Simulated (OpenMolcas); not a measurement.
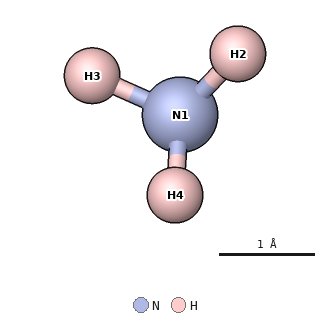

**Figure 1.** The structure as given in the input (ball-and-stick view, seen at a tilt; atoms are numbered from 1 in the order of the input). Bond lengths as drawn: H–N 1.01 Å.

NH3: excited-state calculation (part 1 of 2)

- system: NH3, SMILES N
- method: CASPT2/ANO-RCC-VDZP, DKH2 (OpenMolcas 26.06)

The geometry comes from this level: PBE0-D4/def2-TZVP.

### The program's output
```
--- Start Module: gateway ---

                                              &GATEWAY

                       available to each process: 1.9 GB of memory, 1 thread

++    Symmetry information:
      ---------------------

                    Character Table for C1

                             E
                    a        1  x, y, xy, Rz, z, xz, Ry, yz, Rx, I
--

++    Basis set information:
      ----------------------

      Basis set label: N.ANO-RCC...3S2P1D.

      Electronic valence basis set:
      ------------------
      Associated Effective Charge   7.000000 au
      Associated Actual Charge      7.000000 au
      Nuclear Model: Point charge

      Shell  nPrim  nBasis  Cartesian Spherical Contaminant
         s      14       3        X
         p       9       2        X
         d       4       1                 X

      Basis set label: H.ANO-RCC...2S1P.

      Electronic valence basis set:
      ------------------
      Associated Effective Charge   1.000000 au
      Associated Actual Charge      1.000000 au
      Nuclear Model: Point charge

      Shell  nPrim  nBasis  Cartesian Spherical Contaminant
         s       8       2        X
         p       4       1        X
--

++    Molecular structure info:
      -------------------------

                    ************************************************
                    **** Cartesian Coordinates / bohr, angstrom ****
                    ************************************************

     Center  Label                x              y              z                     x              y              z
        1      N1               0.000000       0.000000       0.000000              0.000000       0.000000       0.000000
        2      H2               0.000000       0.000000       1.913491              0.000000       0.000000       1.012576
        3      H3               1.829250       0.000000      -0.561479              0.967997       0.000000      -0.297122
        4      H4              -0.759616       1.664092      -0.561415             -0.401971       0.880600      -0.297088

                    ***************************************
                    *    InterNuclear Distances / bohr    *
                    ***************************************

               1 N1            2 H2            3 H3            4 H4
    1 N1       0.000000
    2 H2       1.913491        0.000000
    3 H3       1.913482        3.077602        0.000000
    4 H4       1.913480        3.077561        3.077568        0.000000

                    *******************************************
                    *    InterNuclear Distances / angstrom    *
                    *******************************************

               1 N1            2 H2            3 H3            4 H4
    1 N1       0.000000
    2 H2       1.012576        0.000000
    3 H3       1.012571        1.628597        0.000000
    4 H4       1.012570        1.628575        1.628579        0.000000

                    **************************************
                    *    Valence Bond Angles / degree    *
                    **************************************
                          Atom centers                 Phi
                      2 H2       1 N1       3 H3       107.06
                      2 H2       1 N1       4 H4       107.06
                      3 H3       1 N1       4 H4       107.06
--

            Nuclear Potential Energy             11.94953613 au

--- Stop Module: gateway /rc=_RC_ALL_IS_WELL_ ---

--- Start Module: seward ---

                                              &SEWARD

                       available to each process: 1.9 GB of memory, 1 thread

               SEWARD will generate:
                  Multipole Moment integrals up to order  2
                  Kinetic Energy integrals
                  Nuclear Attraction integrals (point charge)
                  One-Electron Hamiltonian integrals
                  Velocity integrals
                  Relativistic Douglas-Kroll-Hess integrals:
                    - Parametrization         : EXP
                    - DKH order of Hamiltonian: 2
                    - DKH order of Properties : 0
                         - multipole moment operators
                         - electric potential operators
                         - contact operators
                  Orbital angular momentum around (  0.0633   0.0985   0.0468 )
                  Velocity quadrupole around (  0.0633   0.0985   0.0468 )
                  Atomic mean-field integrals
                  Two-Electron Repulsion integrals

                   Integrals are discarded if absolute value <: 1.00E-14
                   Integral cutoff threshold is set to       <: 1.00E-16

            Nuclear Potential Energy             11.94953613 au

      Basis set specifications :
      Symmetry species         a
      Basis functions           29

--- Stop Module: seward /rc=_RC_ALL_IS_WELL_ ---

--- Start Module: rasscf ---

                                              &RASSCF

                       available to each process: 1.9 GB of memory, 1 thread

      Header of the ONEINT file:
      --------------------------

      OrdInt status: non-squared

      Cartesian coordinates in angstrom:
      -----------------------------------------------------
      No.  Label        X            Y            Z
      -----------------------------------------------------
       1   N1         0.00000000   0.00000000   0.00000000
       2   H2         0.00000000   0.00000000   1.01257600
       3   H3         0.96799719   0.00000000  -0.29712197
       4   H4        -0.40197150   0.88059960  -0.29708797
      -----------------------------------------------------
      Nuclear repulsion energy =   11.94953613

++    Wave function specifications:
      -----------------------------

      Number of closed shell electrons           8
      Number of electrons in active shells       2
      Max number of holes in RAS1 space          0
      Max nr of electrons in RAS3 space          0
      Number of inactive orbitals                4
      Number of active orbitals                  2
      Number of secondary orbitals              23
      Spin quantum number                      0.0
      State symmetry                             1
--

++    Orbital specifications:
      -----------------------

      Symmetry species                           1
                                                 a
      Frozen orbitals                            0
      Inactive orbitals                          4
      Active orbitals                            2
      RAS1 orbitals                              0
      RAS2 orbitals                              2
      RAS3 orbitals                              0
      Secondary orbitals                        23
      Deleted orbitals                           0
      Number of basis functions                 29
--

++    CI expansion specifications:
      ----------------------------

      Number of CSFs                             3
      Number of spin combinations                3
      Number of determinants                     4
      Number of root(s) required                 2
      Root chosen for geometry opt.              2
      CI roots used                              1     2
      weights                                0.500 0.500
      highest root included in the CI            2
      max. size of the explicit Hamiltonian      3
--

++    Optimization specifications:
      ----------------------------

      RASSCF algorithm: Conventional
      Maximum number of macro iterations       200
      Maximum number of SX iterations          100
      Threshold for RASSCF energy            1.000E-08
      Threshold for max MO rotation          1.000E-01
      Threshold for max BLB element          1.000E-04
      Level shift parameter                  5.000E-01
      Make Quasi-Newton update
--

      The MO-coefficients are taken from the file:
      step2.RasOrb
      Title: RASSCF average (pseudo-natural) orbitals

      Total molecular charge    0.00

      ************************************************************************************************************************
      *                                            Wave function control section                                             *
      ************************************************************************************************************************

                                         RASSCF iterations: Energy and convergence statistics
                                         ----------------------------------------------------

          iter iter root      energy       change     param      element    value   shift minimum  type update hh:mm:ss
 Nr of preliminary CI iterations:   1
        1   1    2    0   -56.12138557    0.00E+00   5.22E-07    5  17 1  7.16E-07   0.15   0.00    SX    NO    0:00:00
        2   1    2    0   -56.12138557   -1.88E-12  -4.40E-07    2  12 1 -2.16E-07   0.15   0.00    SX    NO    0:00:00
        3   1    2    0   -56.12138557   -2.84E-13  -3.70E-07    5  12 1  1.02E-07   0.15   0.00    SX    NO    0:00:00
        4   1    2    0   -56.12138557   -8.53E-14   3.11E-07    6   8 1  7.78E-08   0.15   0.00    SX    NO    0:00:00
      Convergence after  4 iterations
        5   1    2    0   -56.12138557   -2.13E-14   3.11E-07    6   8 1  6.55E-08   0.15   0.00    SX    NO    0:00:00

      ************************************************************************************************************************
                                                      Wave function printout:
                       occupation of active orbitals, and spin coupling of open shells (u,d: Spin up or down)
      ************************************************************************************************************************

      Note: transformation to natural orbitals
      has been made, which may change the order of the CSFs.

      printout of CI-coefficients larger than  0.05 for root  1
      energy=     -56.232314
      conf/sym  11     Coeff  Weight
             1  20   0.99925 0.99849

      printout of CI-coefficients larger than  0.05 for root  2
      energy=     -56.010457
      conf/sym  11     Coeff  Weight
             2  ud   0.99929 0.99858

      Natural orbitals and occupation numbers for root  1
      sym 1:   1.999786   0.000214

      Natural orbitals and occupation numbers for root  2
      sym 1:   1.052688   0.947312

      ************************************************************************************************************************
      *                                                    Final results                                                     *
      ************************************************************************************************************************

++    Final optimization conditions:
      ------------------------------

      Average CI energy                             -56.12138557
      RASSCF energy for state  2                    -56.01045691
      Super-CI energy                                -0.00000000
      RASSCF energy change                           -0.00000000
      Max change in MO coefficients               5.686E-07
      Max non-diagonal density matrix element     3.109E-07
      Maximum BLB matrix element                  6.546E-08
      (orbital pair   6,   8 in symmetry   1)
      Norm of electronic gradient            2.448E-01
--

      Final state energy(ies):
      ------------------------

::    RASSCF root number  1 Total energy:    -56.23231424
::    RASSCF root number  2 Total energy:    -56.01045691

++    Molecular orbitals:
      -------------------

      Pseudonatural active orbitals and approximate occupation numbers

      MOLECULAR ORBITALS FOR SYMMETRY SPECIES 1: a

      INDEX  ENERGY  OCCUPATION COEFFICIENTS ...
          1  -15.6517    2.0000
                 1 N1     1s     ( 0.9998)
          2   -1.2209    2.0000
                 2 N1     2s     (-0.5023)   3 N1     3s     ( 0.1487)  15 H2     1s     (-0.2435)  20 H3     1s     (-0.2435)
                25 H4     1s     (-0.2435)
          3   -0.7101    2.0000
                 4 N1     2px    (-0.4824)   6 N1     2py    ( 0.1387)   8 N1     2pz    ( 0.3607)  15 H2     1s     ( 0.2780)
                20 H3     1s     (-0.4370)  25 H4     1s     ( 0.1590)
          4   -0.7101    2.0000
                 4 N1     2px    ( 0.2303)   6 N1     2py    (-0.3602)   8 N1     2pz    ( 0.4465)  15 H2     1s     ( 0.3441)
                25 H4     1s     (-0.4128)
          5   -0.4009    1.4999
                 2 N1     2s     (-0.4042)   4 N1     2px    ( 0.4350)   6 N1     2py    ( 0.6767)   8 N1     2pz    ( 0.3215)
                15 H2     1s     ( 0.1103)  20 H3     1s     ( 0.1104)  25 H4     1s     ( 0.1103)
          6    0.0232    0.5001
                 1 N1     1s     (-0.1354)   2 N1     2s     (-1.0399)   3 N1     3s     (-0.2986)   4 N1     2px    (-0.1145)
                 6 N1     2py    (-0.1781)  15 H2     1s     ( 0.4934)  16 H2     2s     ( 0.3418)  20 H3     1s     ( 0.4934)
                21 H3     2s     ( 0.3418)  25 H4     1s     ( 0.4934)  26 H4     2s     ( 0.3418)
--

      Von Neumann Entropy (Root   1) =  0.00157

      Mulliken population analysis for root number:  1
      -----------------------------------------------

++    Molecular charges:
      ------------------

      Mulliken charges per centre and basis function type
      ---------------------------------------------------

                N1      H2      H3      H4
      1s       1.9991  0.8312  0.8312  0.8312
      2s       1.1635  0.0284  0.0284  0.0284
      2px      1.2889  0.0198  0.0510  0.0273
      2pz      1.2300  0.0537  0.0224  0.0224
      2py      1.4730  0.0242  0.0242  0.0480
      3s      -0.0309  0.0000  0.0000  0.0000
      3px     -0.0109  0.0000  0.0000  0.0000
      3pz     -0.0144  0.0000  0.0000  0.0000
      3py     -0.0000  0.0000  0.0000  0.0000
      3d2+     0.0109  0.0000  0.0000  0.0000
      3d1+     0.0016  0.0000  0.0000  0.0000
      3d0      0.0133  0.0000  0.0000  0.0000
      3d1-     0.0015  0.0000  0.0000  0.0000
      3d2-     0.0026  0.0000  0.0000  0.0000
      Total    7.1282  0.9573  0.9573  0.9573

      N-E     -0.1282  0.0427  0.0427  0.0427

      Total electronic charge=   10.000000

      Total            charge=   -0.000000
--

      Expectation values of various properties for root number:  1
      -----------------------------------------------------------

++    Molecular properties:
      ---------------------

      Charge (e):
                      =   -0.0000
      Dipole Moment (debye):
      Origin of the operator (angstrom)=    0.0335    0.0521    0.0248
                   X=  9.8617E-01               Y=  1.5342E+00               Z=  7.2890E-01           Total=  1.9641E+00
      Quadrupole Moment (debye*angstrom):
      Origin of the operator (angstrom)=    0.0335    0.0521    0.0248
                  XX= -6.2072E+00              XY= -1.1668E+00              XZ= -5.5439E-01              YY= -7.2724E+00
                  YZ= -8.6236E-01              ZZ= -5.8669E+00
      In traceless form (debye*angstrom)
                  XX=  3.6243E-01              XY= -1.7502E+00              XZ= -8.3158E-01              YY= -1.2353E+00
                  YZ= -1.2935E+00              ZZ=  8.7291E-01
--

      LoProp population analysis for root number:  1
      -----------------------------------------------

++    LoProp analysis:
      ----------------

++    Static properties:
      ------------------

      LoProp Charges per center

                   N1       H2       H3       H4
      Nuclear      7.0000   1.0000   1.0000   1.0000
      Electronic  -7.7963  -0.7346  -0.7346  -0.7346

      Total       -0.7963   0.2654   0.2654   0.2654
--

      Natural Bond Order analysis for root number:  1
```

The OpenMolcas run behind this (4 atoms in its input) took 1.9 s on one thread of Intel Xeon 6975P-C (Granite Rapids). Launch command: `pymolcas step8.input > step8.log`. The host was shared, so the time is rough.
